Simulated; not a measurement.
# H-BN-H chair monolayer in a perpendicular field

Wanted: the out-of-plane response of the H-BN-H chair monolayer. A positive field points along +c.

Method: plane-wave DFT, PBE-D3(BJ), built-in PAW, in the first sound run; inputs show where later runs differ.

## Step 1: The structure

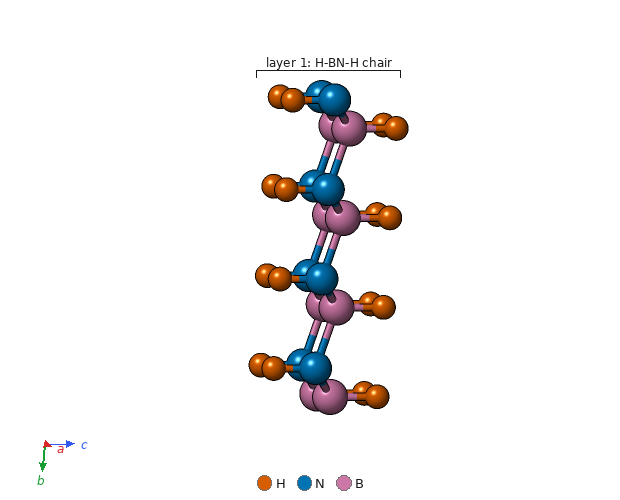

Start, viewed from the side, with the c axis across the page; hydrogen orange, nitrogen blue, boron pink. 2×4×1 cells are drawn.

The cell holds 4 atoms: 2 H, 1 N and 1 B. Its edges and angles: a = 2.557 Å, b = 2.557 Å, c = 36.387 Å, α = 90.0°, β = 90.0°, γ = 120.0°. Vacuum lies along c.

Coordinates:

```cif
data_structure
_symmetry_space_group_name_H-M 'P 1'
_symmetry_Int_Tables_number 1
_cell_length_a 2.5575
_cell_length_b 2.5575
_cell_length_c 36.3867
_cell_angle_alpha 90.000
_cell_angle_beta 90.000
_cell_angle_gamma 120.000
_cell_volume 206.11
loop_
_atom_site_label
_atom_site_type_symbol
_atom_site_fract_x
_atom_site_fract_y
_atom_site_fract_z
_atom_site_occupancy
H1 H 0.66667 0.33333 0.46308 1
N2 N 0.66667 0.33333 0.49111 1
B3 B 0.33333 0.66667 0.50531 1
H4 H 0.33333 0.66667 0.53692 1
```

## Step 2: Relaxing the slab

The starting cell is a guess, so the in-plane lattice and the atoms are relaxed first, with the slab cut off from its images along the normal.

Input file input.yaml:

```yaml
crystal:
  lattice:
    - [2.5575, 0.0, 0.0]
    - [-1.27875, 2.2148599702, 0.0]
    - [0.0, 0.0, 36.3866666671]
  atoms:
    - { symbol: H, position: [0.6666666667, 0.3333333333, 0.4630817149] }
    - { symbol: "N", position: [0.6666666667, 0.3333333333, 0.4911139612] }
    - { symbol: B, position: [0.3333333333, 0.6666666667, 0.5053133016] }
    - { symbol: H, position: [0.3333333333, 0.6666666667, 0.5369182851] }
  periodic: [true, true, false]
kpoints:
  mp_grid: { grid: [12, 12, 1] }
hamiltonian:
  xc: pbe
  dispersion: d3bj
scf:
  occupations: { method: fermi_dirac, width: 0.05 }
  convergence: { dr2_threshold: 1.0e-09 }
relax:
  f_tol: 0.004
  max_steps: 90
  cell: {}
output:
  write_potential: true
  write_density: true
  volumetric_format: npy
```

Started as:

```bash
> dft run input.yaml --threads 2 --pin off --max-ram 3072MiB --backend cpu --events-out ev --progress --plain --runs-dir out
```

Numbers of over 12 decimals in the logs are rounded to 6 here.

The log of the run:

```text
Warning: relax.cell: scf.convergence.dr2_threshold = 1e-9 eV is looser than the 2.48522053116e-10 eV advised for a relaxation that steers and ends on the stress (1e-10 eV for each atom of the cell: 4, times the square of relax.cell.stress_2d_tol = 0.05 N/m over 12.7 Å (the atoms' height at the walk's start and 5 Å past either face), 3.941e-2 GPa, over a crystal's default 0.05). What an SCF threshold leaves in a stress goes as its square root, and in the free energy as the threshold itself, and one threshold admits the most on a small cell: [figures from the program's tests cut] Set scf.convergence.dr2_threshold to 2.48522053116e-10 eV or tighter. [rest of the remark cut]
Engine: dft, x86_64-unknown-linux-gnu
Pseudopotentials: kind: paw
Pseudopotential: H, paw, valence charge 1, recommended cutoff 420 eV (normal), H.paw
Pseudopotential: N, paw, valence charge 5, recommended cutoff 420 eV (normal), N.paw
Pseudopotential: B, paw, valence charge 3, recommended cutoff 420 eV (normal), B.paw
Functional definition: PBE
  parameter kappa = 0.804
  parameter beta = 0.066725
  exchange = pbe_x(kappa = kappa, mu = beta*pi^2/3)
  correlation = pbe_c(beta = beta)
Crystal: 4 atoms, lattice volume = 206.112 Å³
Basis set: ecut = 420 eV, 4111 PW (Γ), exchange–correlation on 36×36×500 points (8 copies of the dense FFT grid, shifted against one another)
Bands: 9, of which v1, the nominal top of the filled ones, is band 5 counted from 1 (4 counted from 0)
Symmetry: 6 space group operations
Space group: P3m1 (ITA 156), of the structure as read, at distance tolerance 5.9e-5 Å
k-points: 19 of 144 (time reversal used)
Non-local potential: H, projectors of the file, l = 0: 2, l = 1: 1
Non-local potential: N, projectors of the file, l = 0: 2, l = 1: 2, l = 2: 1
Non-local potential: B, projectors of the file, l = 0: 2, l = 1: 2, l = 2: 1
PAW form: soft (Blöchl's): semilocal exchange-correlation on the pseudo side does not see the compensation charge
PAW one-centre angular grid: H, 110 points (default); XC on 64 Gauss nodes
PAW one-centre angular grid: N, 110 points (default); XC on 64 Gauss nodes
PAW one-centre angular grid: B, 110 points (default); XC on 64 Gauss nodes
Initial density: superposition of atomic densities (neutral atoms: chi_scale 0, normalization atom), corrected by the library's trained network
Initial wavefunctions: pseudopotential atomic-orbital guess
Functional: x = pbe(κ = 0.804, μ = 0.219515), c = pbe(β = 0.066725)
SCF iter   1: F=—  HF=-573.982753 eV  |F-HF|=—  |Δ(HF+E_count)|=         —  Δρ=4.28e-3  dr2=2.84e-2  ethr=1.77e-3  ⟨swp⟩=9.5  Hψ=1814  notcnv=0
preconditioner: auto → Resta (q_TF=auto, 1.648 Å⁻¹)  ε∞=1.3  [insulator: Δε(μ)=2.748 eV  Ē_g=14.069 eV  σ=0.050 eV  W_gap=1.00  n_scr=18 (ndim 8)  ℏωp=8.2 eV  f_vac=0.820  D(μ)=0.00/eV (n_scr^D=0)  ε∞_Penn≈1.3  vacuum switching on, ρ_ref=1.4e-2 e/Å³]
SCF iter   2: F=—  HF=-573.980729 eV  |F-HF|=—  |Δ(HF+E_count)|=   2.02e-3  Δρ=1.57e-3  dr2=5.89e-3  ethr=2.84e-4  ⟨swp⟩=2.8  Hψ=489  notcnv=0
SCF iter   3: F=—  HF=-573.980762 eV  |F-HF|=—  |Δ(HF+E_count)|=   3.28e-5  Δρ=9.71e-4  dr2=1.91e-3  ethr=5.89e-5  ⟨swp⟩=3.4  Hψ=386  notcnv=0
SCF iter   4: F=—  HF=-573.980658 eV  |F-HF|=—  |Δ(HF+E_count)|=   1.04e-4  Δρ=1.57e-4  dr2=1.65e-4  ethr=1.91e-5  ⟨swp⟩=2.8  Hψ=351  notcnv=0
SCF iter   5: F=—  HF=-573.980628 eV  |F-HF|=—  |Δ(HF+E_count)|=   2.99e-5  Δρ=6.32e-5  dr2=4.84e-6  ethr=1.65e-6  ⟨swp⟩=2.9  Hψ=351  notcnv=0
SCF iter   6: F=—  HF=-573.980605 eV  |F-HF|=—  |Δ(HF+E_count)|=   2.32e-5  Δρ=1.86e-5  dr2=4.33e-7  ethr=4.84e-8  ⟨swp⟩=2.9  Hψ=320  notcnv=0
SCF iter   7: F=—  HF=-573.980574 eV  |F-HF|=—  |Δ(HF+E_count)|=   3.12e-5  Δρ=3.50e-6  dr2=1.34e-8  ethr=4.33e-9  ⟨swp⟩=2.5  Hψ=285  notcnv=0
SCF iter   8: F=-573.980574 eV  HF=-573.980574 eV  |F-HF|=3.54e-9  |Δ(HF+E_count)|=   2.71e-8  Δρ=5.64e-7  dr2=3.83e-10  ethr=1.00e-11  ⟨swp⟩=8.9  Hψ=1284  notcnv=0
SCF 1 converged in 8 iterations: F = -573.980574 eV  dr2 = 3.83e-10
  greatest PAW one-centre occupation: 0.795 electrons in one spin orbital (limit 2), on the N atom at site 1 (counted from 0), in its partial waves of l = 0
relax step   1: F+E_penalty+E_count = -573.98057358 eV  Δ(F+E_penalty+E_count) = +0.000e0 eV  max|allowed force component| = 1.232e0 eV/Å  Δτ_max = 0.0000 Å  P = +2.316 N/m  Ω = 206.112 Å³  fix = [c, alpha, beta]  reactions: c +0.000 N/m  (8 SCF iters, accepted)
Crystal: 4 atoms, lattice volume = 208.240 Å³
Basis set: ecut = 420 eV, 4147 PW (Γ), exchange–correlation on 36×36×500 points (8 copies of the dense FFT grid, shifted against one another)
Initial density: handed on by an earlier stage of this run
Initial wavefunctions: those handed on with the density
iter 1 solved again at ethr=1.28e-4 eV; its pass at ethr=3.10e-3 eV (dr2=1.28e-2 eV) is discarded
SCF iter   1: F=—  HF=-574.017417 eV  |F-HF|=—  |Δ(HF+E_count)|=         —  Δρ=2.47e-3  dr2=1.19e-2  ethr=1.28e-4  ⟨swp⟩=2.1  Hψ=1742  notcnv=0
preconditioner: auto → Resta (q_TF=auto, 1.645 Å⁻¹)  ε∞=1.4  [insulator: Δε(μ)=2.647 eV  Ē_g=13.637 eV  σ=0.050 eV  W_gap=1.00  n_scr=18 (ndim 8)  ℏωp=8.1 eV  f_vac=0.841  D(μ)=0.00/eV (n_scr^D=0)  ε∞_Penn≈1.4  vacuum switching on, ρ_ref=1.3e-2 e/Å³]
SCF iter   2: F=—  HF=-574.014269 eV  |F-HF|=—  |Δ(HF+E_count)|=   3.15e-3  Δρ=8.31e-4  dr2=1.58e-3  ethr=1.19e-4  ⟨swp⟩=2.6  Hψ=344  notcnv=0
SCF iter   3: F=—  HF=-574.014036 eV  |F-HF|=—  |Δ(HF+E_count)|=   2.33e-4  Δρ=4.30e-4  dr2=4.39e-4  ethr=1.58e-5  ⟨swp⟩=2.9  Hψ=302  notcnv=0
SCF iter   4: F=—  HF=-574.013966 eV  |F-HF|=—  |Δ(HF+E_count)|=   6.91e-5  Δρ=1.24e-4  dr2=2.15e-5  ethr=4.39e-6  ⟨swp⟩=2.6  Hψ=257  notcnv=0
SCF iter   5: F=—  HF=-574.013944 eV  |F-HF|=—  |Δ(HF+E_count)|=   2.19e-5  Δρ=3.59e-5  dr2=1.79e-6  ethr=2.15e-7  ⟨swp⟩=2.7  Hψ=294  notcnv=0
SCF iter   6: F=—  HF=-574.013947 eV  |F-HF|=—  |Δ(HF+E_count)|=   2.64e-6  Δρ=9.41e-6  dr2=1.36e-7  ethr=1.79e-8  ⟨swp⟩=2.3  Hψ=266  notcnv=0
SCF iter   7: F=—  HF=-574.013917 eV  |F-HF|=—  |Δ(HF+E_count)|=   3.04e-5  Δρ=1.32e-6  dr2=2.05e-9  ethr=1.36e-9  ⟨swp⟩=2.8  Hψ=309  notcnv=0
SCF iter   8: F=-574.013917 eV  HF=-574.013917 eV  |F-HF|=6.64e-11  |Δ(HF+E_count)|=   4.05e-9  Δρ=2.83e-7  dr2=1.13e-10  ethr=1.00e-11  ⟨swp⟩=9.8  Hψ=1023  notcnv=0
SCF 2 converged in 8 iterations: F = -574.013917 eV  dr2 = 1.13e-10
  greatest PAW one-centre occupation: 0.794 electrons in one spin orbital (limit 2), on the N atom at site 1 (counted from 0), in its partial waves of l = 0
[...]
preconditioner: auto → Resta (q_TF=auto, 1.643 Å⁻¹)  ε∞=1.4  [insulator: Δε(μ)=2.735 eV  Ē_g=13.636 eV  σ=0.050 eV  W_gap=1.00  n_scr=18 (ndim 8)  ℏωp=8.1 eV  f_vac=0.841  D(μ)=0.00/eV (n_scr^D=0)  ε∞_Penn≈1.4  vacuum switching on, ρ_ref=1.3e-2 e/Å³]
SCF iter   2: F=—  HF=-574.018491 eV  |F-HF|=—  |Δ(HF+E_count)|=   1.05e-3  Δρ=4.49e-4  dr2=5.54e-4  ethr=4.03e-5  ⟨swp⟩=2.7  Hψ=321  notcnv=0
SCF iter   3: F=—  HF=-574.018397 eV  |F-HF|=—  |Δ(HF+E_count)|=   9.44e-5  Δρ=2.27e-4  dr2=1.19e-4  ethr=5.54e-6  ⟨swp⟩=2.9  Hψ=304  notcnv=0
SCF iter   4: F=—  HF=-574.018380 eV  |F-HF|=—  |Δ(HF+E_count)|=   1.67e-5  Δρ=8.14e-5  dr2=8.49e-6  ethr=1.19e-6  ⟨swp⟩=2.8  Hψ=248  notcnv=0
SCF iter   5: F=—  HF=-574.018362 eV  |F-HF|=—  |Δ(HF+E_count)|=   1.85e-5  Δρ=2.35e-5  dr2=7.26e-7  ethr=8.49e-8  ⟨swp⟩=2.7  Hψ=298  notcnv=0
SCF iter   6: F=—  HF=-574.018328 eV  |F-HF|=—  |Δ(HF+E_count)|=   3.36e-5  Δρ=5.86e-6  dr2=4.33e-8  ethr=7.26e-9  ⟨swp⟩=2.5  Hψ=287  notcnv=0
SCF iter   7: F=-574.018328 eV  HF=-574.018328 eV  |F-HF|=1.26e-9  |Δ(HF+E_count)|=   5.34e-8  Δρ=8.46e-7  dr2=9.06e-10  ethr=1.00e-11  ⟨swp⟩=8.9  Hψ=1249  notcnv=0
SCF 3 converged in 7 iterations: F = -574.018328 eV  dr2 = 9.06e-10
  greatest PAW one-centre occupation: 0.793 electrons in one spin orbital (limit 2), on the N atom at site 1 (counted from 0), in its partial waves of l = 0
relax step   3: F+E_penalty+E_count = -574.01832820 eV  Δ(F+E_penalty+E_count) = -4.411e-3 eV  max|allowed force component| = 3.329e-2 eV/Å  Δτ_max = 0.0124 Å  P = +0.131 N/m  Ω = 209.967 Å³  energy of the carried Pulay correction = -2.080e-3 eV  fix = [c, alpha, beta]  reactions: c +0.000 N/m  (7 SCF iters, accepted)
[...]
relax step   4: F+E_penalty+E_count = -574.01826869 eV  Δ(F+E_penalty+E_count) = +5.951e-5 eV  max|allowed force component| = 3.368e-3 eV/Å  Δτ_max = 0.0013 Å  P = +0.011 N/m  Ω = 210.180 Å³  energy of the carried Pulay correction = -2.194e-3 eV  fix = [c, alpha, beta]  reactions: c +0.000 N/m  (6 SCF iters, accepted)
[...]
relax step   5: F+E_penalty+E_count = -574.02063376 eV  Δ(F+E_penalty+E_count) = -2.365e-3 eV  max|allowed force component| = 4.801e-3 eV/Å  Δτ_max = 0.0000 Å  P = +0.080 N/m  Ω = 210.180 Å³  fix = [c, alpha, beta]  reactions: c +0.000 N/m  stress off target by 8.01e-2 N/m on what of the cell is left free  SCF on the basis re-selected at this cell (its energy is not comparable with the rows above)  (7 SCF iters)
[...]
relax step   6: F+E_penalty+E_count = -574.02056358 eV  Δ(F+E_penalty+E_count) = +7.018e-5 eV  max|allowed force component| = 3.555e-3 eV/Å  Δτ_max = 0.0001 Å  P = +0.004 N/m  Ω = 210.331 Å³  energy of the carried Pulay correction = -8.080e-5 eV  fix = [c, alpha, beta]  reactions: c +0.000 N/m  (6 SCF iters, accepted)
iter 1 solved again at ethr=3.22e-7 eV; its pass at ethr=3.10e-3 eV (dr2=3.22e-5 eV) is discarded
SCF iter   1: F=—  HF=-574.020676 eV  |F-HF|=—  |Δ(HF+E_count)|=         —  Δρ=1.52e-6  dr2=8.20e-10  ethr=3.22e-7  ⟨swp⟩=4.4  Hψ=2414  notcnv=0
eigensolver tolerance schedule: the retry pair's looser diagonalisation over-reported the residual by 39214.65 of it (diagonalisation noise at an unbounded share of the residual, at the tolerance the schedule requests for it); recorded, not acted on — ethr = c·dr2/N_el stays at c = 1.0e-1
preconditioner: auto → Resta (q_TF=auto, 1.642 Å⁻¹)  ε∞=1.3  [insulator: Δε(μ)=2.845 eV  Ē_g=13.740 eV  σ=0.050 eV  W_gap=1.00  n_scr=18 (ndim 8)  ℏωp=8.1 eV  f_vac=0.841  D(μ)=0.00/eV (n_scr^D=0)  ε∞_Penn≈1.3  vacuum switching on, ρ_ref=1.4e-2 e/Å³]
SCF iter   2: F=—  HF=-574.020623 eV  |F-HF|=—  |Δ(HF+E_count)|=   5.31e-5  Δρ=7.60e-7  dr2=3.51e-10  ethr=8.20e-12  ⟨swp⟩=17.8  Hψ=1734  notcnv=0
SCF iter   3: F=-574.020623 eV  HF=-574.020623 eV  |F-HF|=1.20e-10  |Δ(HF+E_count)|=  4.47e-10  Δρ=3.60e-7  dr2=6.27e-11  ethr=3.51e-12  ⟨swp⟩=6.2  Hψ=964  notcnv=0
SCF 7 converged in 3 iterations: F = -574.020623 eV  dr2 = 6.27e-11
relax step   7: F+E_penalty+E_count = -574.02062258 eV  Δ(F+E_penalty+E_count) = -5.900e-5 eV  max|allowed force component| = 3.586e-3 eV/Å  Δτ_max = 0.0000 Å  P = +0.005 N/m  Ω = 210.331 Å³  fix = [c, alpha, beta]  reactions: c +0.000 N/m  stress off target by 4.70e-3 N/m on what of the cell is left free  SCF on the basis re-selected at this cell (its energy is not comparable with the rows above)  (3 SCF iters)
basis re-selected at this cell: Δ(F+E_penalty+E_count) = -5.900e-5 eV, ΔP = +0.001 N/m vs the last step (what re-selecting the basis moved, of the pressure what is left beyond the Pulay correction that the steps carried, after the strain that the cell walked since its last selection, with what the two solves' SCF thresholds leave and, on support functions, any second-order correction that the steps lacked; it is no m [...]
WARN: The output density's exchange-correlation potential varies sharply where the density is thin. Do not read a vacuum level from v_tot or v_xc, or from such a field of the output density. On a cell that repeats whose density bears no net charge and no dipole along the vacuum's axis use v_es (v_loc + v_h of the components); under efield.dipole_correction with no amplitude use v_es + v_field, which holds any externa [...]
SCF converged after 3 iterations
Free energy (F): -574.020623 eV
Harris-Foulkes:  -574.020623 eV  (|F-HF|=1.20e-10)
Internal energy: -574.020623 eV  (E = F + TS)
E sigma→0 (E₀):  -574.020623 eV
Fermi energy:    -4.542939 eV
--- Per-component energies (eV) ---
  E_band       = -121.284071
  E_kinetic    = 211.447446
  E_local      = -13136.722264  (includes V_loc(G=0)·N_el)
  E_nonlocal   = 60.328376
  E_hartree    = 6452.911110
  E_xc         = -110.726230
  E_vxc        = -138.371527  (∫ρ·V_xc dr)
  E_paw        = -207.526887  (= ΣΔE_a)
  E_vpaw       = -23.785678  (= ΣTr[D̂ρ^β])
  E_aug_tail   = -0.002594  (compensation charges beyond the density's cutoff)
  E_ewald      = 6156.543263
  E_disp       = -0.272843  (pairwise vdW)
  E_smearing   = -0.000000  (= −TS)
  E_closure    = -0.000000  (closes the sum)
  Σ components = -574.020623   (vs F -574.020623, Δ=0.00e0)
--- Forces (eV/Å), atoms counted from 1 ---
  atom   1  H      0.00000000     0.00000000    -0.00038878
  atom   2  N     -0.00000000     0.00000000    -0.00193872
  atom   3  B      0.00000000     0.00000000     0.00358436
  atom   4  H      0.00000000    -0.00000000    -0.00126159
  max |Σ_I F_I| component: 4.73e-6 eV/Å
--- 2D stress c σ (N/m, compression-positive) ---
        0.004698      -0.000000      -0.000000
       -0.000000       0.004698      -0.000000
       -0.000000      -0.000000       0.000000
  P = ½ c Tr σ = 0.0047 N/m
--- Band table (eV; the first three rows and the last of 19) ---
  k-point 0: bands = ["-23.5164", "-14.2290", "-7.6736", "-5.9792", "-5.9792", "-3.1346 (-3.1346°)", "-2.0714", "-1.5125", "-0.6581"]
  k-point 1: bands = ["-23.3887", "-14.1075", "-7.5863", "-6.5948", "-6.1880", "-2.9637 (-2.9637°)", "-1.8660", "-1.3116", "-0.4595"]
  k-point 2: bands = ["-23.0152", "-13.7588", "-8.1411", "-7.2804", "-6.7045", "-2.4614 (-2.4614°)", "-1.2498", "-0.7097", "0.1349"]
  k-point 18: bands = ["-20.3009", "-12.4851", "-11.8883", "-11.0715", "-6.4096", "2.8900", "3.5105", "4.9921", "6.1689"]
  ° read free of the cell's end (the report's vacuum.weakly_bound_levels)
--- Relaxed structure (5 steps of the walk, 5 accepted, 2 SCFs on fresh bases) ---
  F+E_penalty+E_count = -574.02062258 eV   max|allowed force component| = 3.586e-3 eV/Å   (the final SCF, on the basis selected at the relaxed cell)
  cell:  # Å, volume = 210.3305 Å³
    - [2.583537, 0, 0]
    - [-1.291769, 2.237409, 0]
    - [0, 0, 36.3866666671]
  atoms:
    - { symbol: H, position: [0.666667, 0.333333, 0.462472] }
    - { symbol: N, position: [0.666667, 0.333333, 0.490892] }
    - { symbol: B, position: [0.333333, 0.666667, 0.505075] }
    - { symbol: H, position: [0.333333, 0.666667, 0.537988] }
```

Elapsed: 13 s, on 2 threads of AMD EPYC 7B13 (Zen 3), shared host; peak memory 0.47 GiB; 25 s of CPU time.

Relaxation path:

```
step  energy less that of the first step (eV)  largest force component (eV/Å)  volume (Å³)
   1                                   0.0000                          1.2322       206.11
   2                                  -0.0333                          0.3875       208.24
   3                                  -0.0378                          0.0333       209.97
   4                                  -0.0377                          0.0034       210.18
  5*                                  -0.0401                          0.0048       210.18
   6                                  -0.0400                          0.0036       210.33
  7*                                  -0.0400                          0.0036       210.33
```

Relaxation steps marked * repeat the geometry before them on a plane-wave basis chosen anew for their cell, so energy and pressure can jump there.

The run keeps the 6 symmetry operations that it works with, so distortions that break them were not tested.

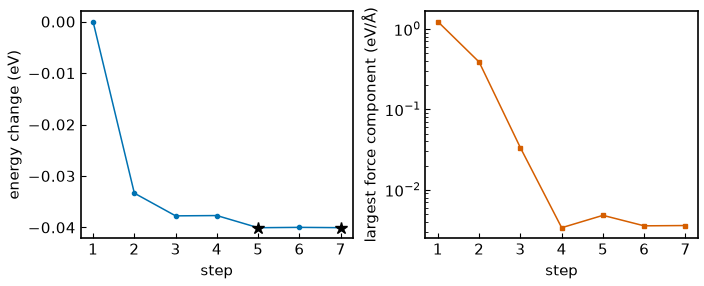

Energy and largest force along the relaxation. Stars mark steps on a basis chosen anew.

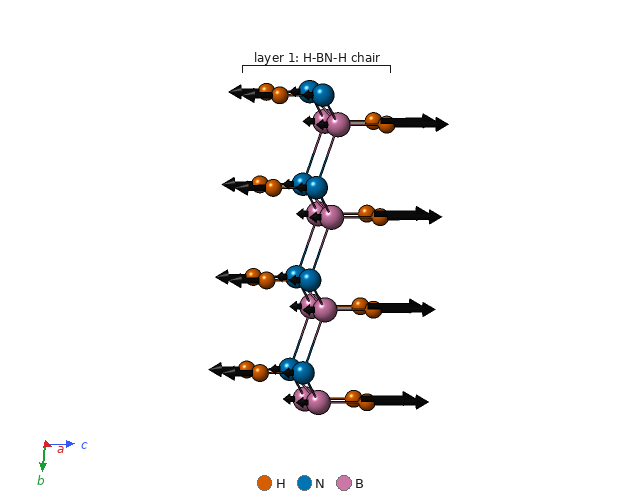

Displacements in the relaxation, exaggerated, measured against the changing cell; the longest in the cell stands for 0.04 Å. 2×4×1 cells are drawn.

```csv
cell as run,before,after,change
a (Å),2.557,2.584,+1.0 %
b (Å),2.557,2.584,+1.0 %
```

The atoms that moved most (Å, along periodic axes as changes of fractional coordinates times the final cell, across vacuum about the mean position):

| atom | dx | dy | dz | length |
| --- | --- | --- | --- | --- |
| H4 | 0.000 | 0.000 | 0.039 | 0.039 |
| H1 | 0.000 | 0.000 | -0.022 | 0.022 |
| B3 | 0.000 | 0.000 | -0.009 | 0.009 |
| N2 | 0.000 | 0.000 | -0.008 | 0.008 |

Final coordinates:

```cif
data_structure
_symmetry_space_group_name_H-M 'P 1'
_symmetry_Int_Tables_number 1
_cell_length_a 2.5835
_cell_length_b 2.5835
_cell_length_c 36.3867
_cell_angle_alpha 90.000
_cell_angle_beta 90.000
_cell_angle_gamma 120.000
_cell_volume 210.33
loop_
_atom_site_label
_atom_site_type_symbol
_atom_site_fract_x
_atom_site_fract_y
_atom_site_fract_z
_atom_site_occupancy
H1 H 0.66667 0.33333 0.46247 1
N2 N 0.66667 0.33333 0.49089 1
B3 B 0.33333 0.66667 0.50507 1
H4 H 0.33333 0.66667 0.53799 1
```

Numbers from this step:

```
gap on the k-mesh : 2.845 eV
```

The lattice constant a goes from 2.557 to 2.584 Å.

(Part 1 of 4 ends here.)

[Logs are printed without paths, hosts, clocks, repeated set-up lines and the standing remarks that a program may print on its own settings, such as how far it seeks lower states.]

[Hosts, paths, dates, database ids (printed as entryN), source tags and the programs' standing remarks are cut or masked in the printed files.]

[Maps of the electrostatic potential energy from the program leave out the sawtooth potential of an applied field or a dipole correction, so their vacuum need not be flat; planar profiles and work functions include it.]
